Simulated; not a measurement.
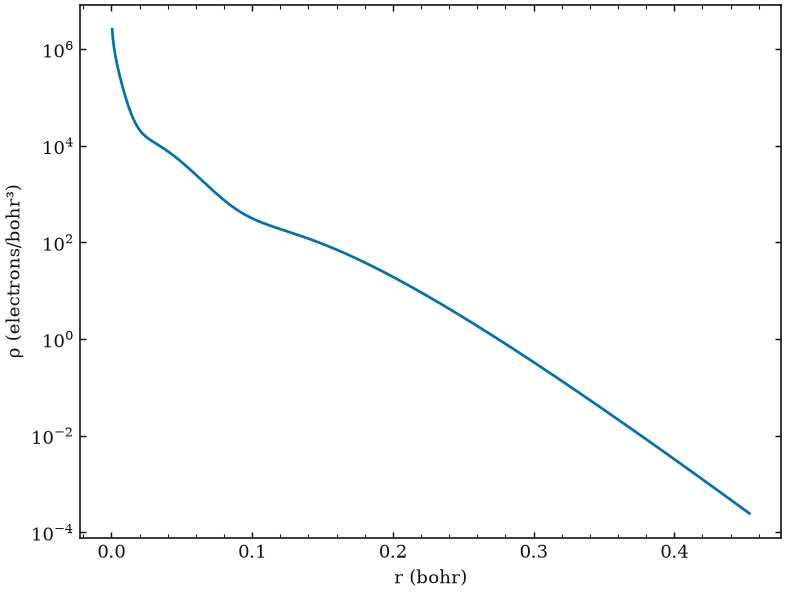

The uranium ion U⁷⁹⁺; electrons: [Ne] 3s2 3p1 (high spin). All numbers are computed, not measured: scalar-relativistic Kohn-Sham, LB94 model potential, spin-polarised, spherical densities, finite nucleus (the in-house radial solver).

The plot shows the electron density ρ(r) on a logarithmic scale.

Read the plot.

Answer. The density falls from 2.6×10⁶ electrons/bohr³ at the inner end (r = 0.00055 bohr) to 0.001 at r = 0.424 bohr, a common measure of the size of an atom or ion. The steps in the slope mark the shells; the radial density has its minima at 0.019 bohr.

Run time: the run behind this took 0.11 s (wall time) on one thread (processor not recorded).
